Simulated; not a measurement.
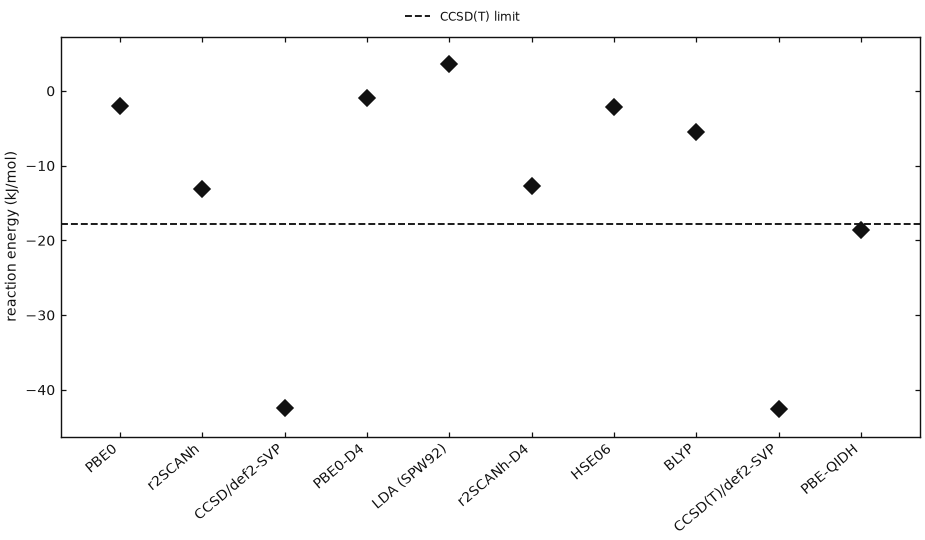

Electronic reaction energy of GaSiN₂H₅ClF (N[SiH](N)[Ga]([F])[Cl]) + C₂H₆O (CCO) → C₂H₅ClFGaO (CC[O][Ga]([F])[Cl]) + SiN₂H₆ (N[SiH2]N) (SMILES in brackets) at several levels (functionals in def2-TZVPP unless a basis is named), isolated molecules at PBE0-D4 triple-zeta geometries, minima by their frequencies, no zero-point or thermal terms. The line is frozen-core CCSD(T) at the basis limit (MP2 extrapolated from triple and quadruple zeta, plus CCSD(T) less MP2 in a smaller set). PBE-QIDH holds a correlation term that converges slowly with the basis, so part of the distance to the limit is basis error. No dispersion term is added to PBE0, r2SCANh, HSE06, BLYP and PBE-QIDH. The distance of CCSD/def2-SVP and CCSD(T)/def2-SVP to the limit includes basis error. The limit lies 9.5 kJ/mol from CCSD(T)/def2-TZVPP, so the line itself is uncertain by a part of that.

### What range do the values span, the line included?

From −42.6 kJ/mol (CCSD(T)/def2-SVP) to 3.6 kJ/mol (LDA (SPW92)).

### Give the values.

| level | kJ/mol | less CCSD(T) limit |
| --- | --- | --- |
| PBE0 | −2.0 | 15.9 |
| r2SCANh | −13.2 | 4.7 |
| CCSD/def2-SVP | −42.5 | −24.6 |
| PBE0-D4 | −0.9 | 17.0 |
| LDA (SPW92) | 3.6 | 21.4 |
| r2SCANh-D4 | −12.8 | 5.1 |
| HSE06 | −2.1 | 15.7 |
| BLYP | −5.5 | 12.3 |
| CCSD(T)/def2-SVP | −42.6 | −24.7 |
| PBE-QIDH | −18.7 | −0.8 |
| CCSD(T) limit | −17.9 | 0.0 |

Caveats: no scalar relativity up to krypton; outer-core shells are correlated without core-valence functions, which makes the correlated values less sure; one conformer of each flexible molecule.
